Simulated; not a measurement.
# Calculations on SiH₂OCl₂

**1. Relaxation**

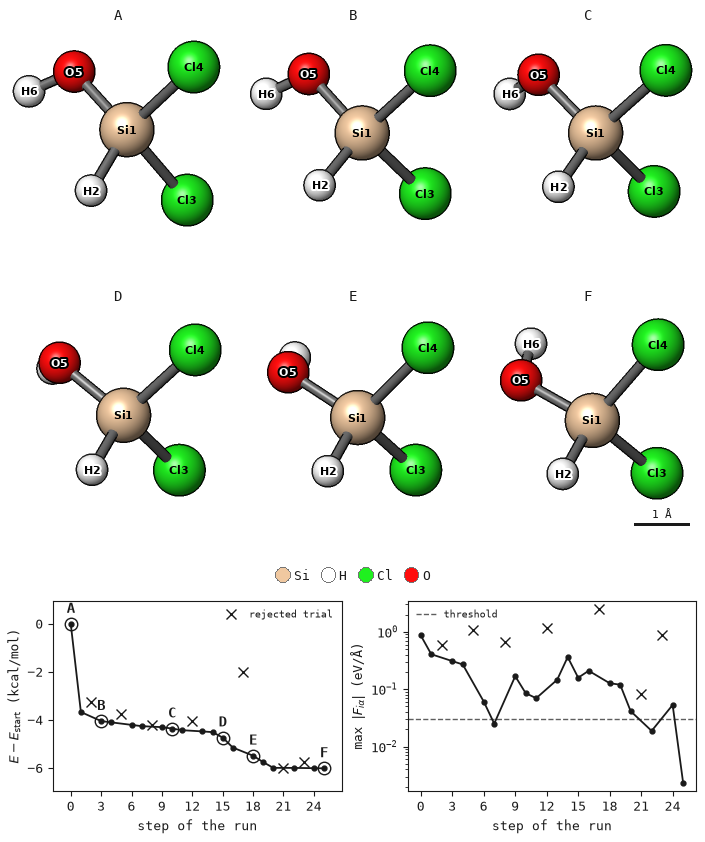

Frames of a relaxation of SiH₂OCl₂, marked on the history of the run. Style: ball-and-stick. Shown at a tilt.

The run was meant to prepare an end point of a later path (reaction) calculation, from a guessed geometry; whether the relaxed structure still is that end point isn't judged here.

Level of theory: RKS BLYP-D4/def2-SVP. (no spin polarisation; force threshold 0.03 eV/Å; at most 50 steps)

> What happens along the run?

The largest move after the best rigid fit is that of H6, 0.80 Å. Largest moves by element: H 0.80 Å, O 0.68 Å, Cl 0.22 Å, Si 0.20 Å. Near-neighbour distances that change, for instance: Si1–Cl4 2.062 → 2.084 Å, Si1–H2 1.460 → 1.481 Å, Si1–Cl3 2.103 → 2.084 Å. Among the angles between lasting bonds that change: H2–Si1–Cl3 92.2° → 110.3°, H2–Si1–O5 117.3° → 106.6°, H2–Si1–Cl4 115.3° → 110.2°. Among other motions, groups turn about Si1–O5 by about 140°. Over 18 accepted moves (25 points after the start) the energy falls by 6.01 kcal/mol. The largest force component goes from 0.86 to 0.0023 eV/Å. The line search rejected the trial steps at points 2, 5, 8, 12, 17, 21, 23 of the run, counted from 0. The forces were under the threshold at step 7 (counted from 0), but the run went on from there. From step 0 to 3: H2 moves most (0.22 Å), energy −4.04 kcal/mol. From step 3 to 10: H6 moves most (0.25 Å), energy −0.31 kcal/mol. From step 10 to 15: H6 moves most (0.30 Å), energy −0.37 kcal/mol. From step 15 to 18: H6 moves most (0.24 Å), energy −0.75 kcal/mol. From step 18 to 25: H6 moves most (0.30 Å), energy −0.53 kcal/mol.

**2. Relaxation**

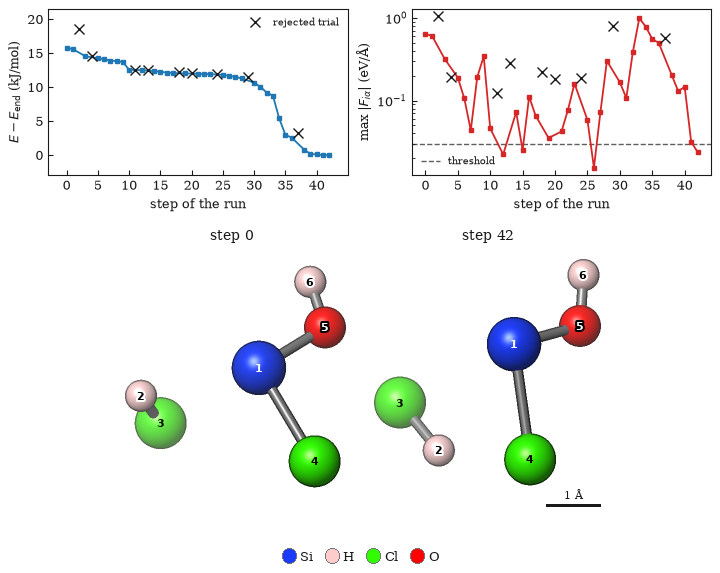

First and last geometry of a relaxation of SiH₂OCl₂, with the history of the run. Style: ball-and-stick. Shown at a tilt.

The run was meant to prepare an end point of a later path (reaction) calculation, from a guessed geometry; whether the relaxed structure still is that end point isn't judged here.

Computed with an electronic-structure code, RKS BLYP-D4/def2-SVP.

Input
```yaml
crystal:
  periodic: [false, false, false]
  atoms:
    - { symbol: Si, position_ang: [-0.859696, 0.133662, 0.352852] }
    - { symbol: H, position_ang: [1.430621, 0.180993, 1.704869] }
    - { symbol: Cl, position_ang: [2.418056, -0.170748, 0.86797] }
    - { symbol: Cl, position_ang: [-1.005961, 1.662521, -1.111016] }
    - { symbol: O, position_ang: [-1.069934, -1.213406, -0.642568] }
    - { symbol: H, position_ang: [-1.026385, -2.062322, -0.157507] }
basis:
  gaussian: { orbitals: def2-SVP }
hamiltonian:
  xc: blyp
  dispersion: d4
relax:
  f_tol: 0.03
  max_steps: 50
```

Run as
```bash
dft run input.yaml --threads 1 --pin off --max-ram 2048MiB --backend cpu --events-out ev --progress --plain --runs-dir out
```

### Did the run converge, and what did it change?

It converged. The atom that moves furthest after the best rigid fit is H2 (1.29 Å). By element the largest moves are H 1.29 Å, Cl 0.86 Å, Si 0.46 Å, O 0.13 Å. Near-neighbour distances that change, for instance: Si1–Cl3 3.332 → 3.273 Å, Si1–Cl4 2.122 → 2.174 Å, H2–Cl3 1.341 → 1.312 Å. The energy falls by 15.8 kJ/mol in 33 accepted moves (42 points after the start). The largest force component goes from 0.64 to 0.024 eV/Å. The line search rejected the trial steps at points 2, 4, 11, 13, 18, 20, 24, 29 and more of the run, counted from 0. The forces were under the threshold at step 12 (counted from 0), but the run went on from there.

Limits of the set-up: the start holds two separate molecules, 2.7 Å apart at their closest, whose relative position is a soft coordinate.

**3. Path**

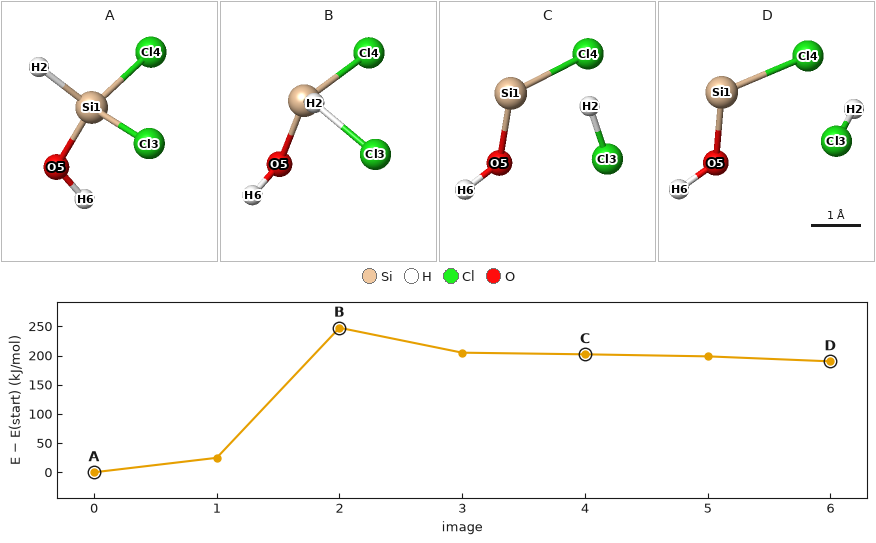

A nudged-elastic-band calculation for SiH2OCl2. Images are numbered from 0 (start) to 6 (end). Frames A to D are images 0, 2, 4, 6. Style: ball-and-stick. Shown from a free direction.

All numbers below come from RKS BLYP-D4/def2-SVP. Run with 5 movable images; climbing image; force threshold 0.05 eV/Å; iteration limit 60; starting path through a guess of the saddle point.

Question: Read off the barrier and say what moves.

Answer: Breaking: Si1–Cl3 (2.08 → 2.66 at the top → 3.27 Å), Si1–H2 (1.48 → 1.61 at the top → 2.91 Å). Forming: H2–Cl3 (2.95 → 1.68 at the top → 1.31 Å). The highest point, image 2, lies 247.5 kJ/mol above the start and 57.5 kJ/mol above the end; the end is at +190.0 kJ/mol relative to the start. The band converged in 20 iterations. The largest component of the band force went from 80 to 0.049 eV/Å. The climbing image converged on the top of the path. Its vibrational analysis gives one imaginary mode (769i cm⁻¹), as a transition state must have.

Cost: 2.9 min on 1 thread of Arm Neoverse V2, on a shared host, peak memory 0.16 GiB.
